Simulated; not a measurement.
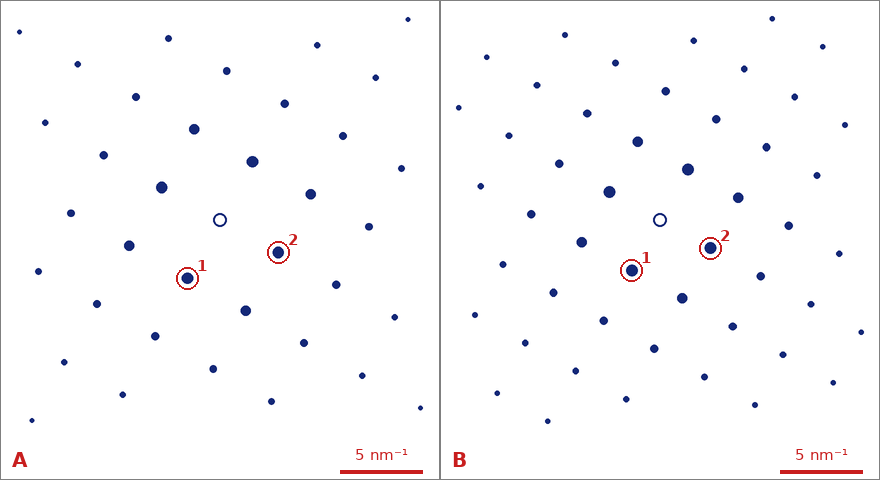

Kinematic electron diffraction patterns (200 kV, B = 0.5 Å², same scale) along [110] of the run's own cell, for the start and the end of one relaxation of AgPb2 with DFT PBE, scalar-relativistic, plane waves, PAW. k mesh 16×16×16. The start is a generated model structure, and the relaxation ends in the nearest stationary point of its symmetry, not necessarily the ground state. Spot 1 is -1 1 0 and spot 2 is 0 0 1 in both.

Start structure:

```
Ag Pb
1.0
    -1.99884    1.99884    4.90340
     1.99884   -1.99884    4.90340
     1.99884    1.99884   -4.90340
Ag Pb
1 2
Direct
  0.00000 0.00000 0.00000
  0.66500 0.66500 0.00000
  0.33500 0.33500 0.00000
```

Q: Which pattern belongs to the start structure, and which to the relaxed one?

A: B is the start: its cell gives d(1) = 2.827 Å, d(2) = 2.827 Å and an angle of 90.0°. A is the relaxed structure, with d(1) = 2.444 Å (-13.5 %), d(2) = 2.444 Å (-13.5 %) and 90.0°.

Q: What did the relaxation do to the structure and the energy?

A: The volume changed by +3.2 % to 26.95 Å³ an atom; with the mean shift removed, the atoms moved by up to 0.25 Å relative to the cell; the space group stayed I4/mmm (No. 139); the free energy fell by 94 meV an atom. Relaxed cell: a = 7.195 Å, b = 7.195 Å, c = 7.195 Å, α = 152.20°, β = 152.20°, γ = 39.72°.

Timing: the PBE cell relaxation behind this (3 atoms in its input) took 21 min of wall time on one thread of Intel Xeon Platinum 8259CL (Skylake/Cascade Lake), with a peak memory of 0.89 GiB. Command: `dft run input.yaml --threads 1 --pin off --max-ram 2560MiB --backend cpu --events-out ev --progress --plain --runs-dir out`. The host was shared with other jobs. The program was a development build.
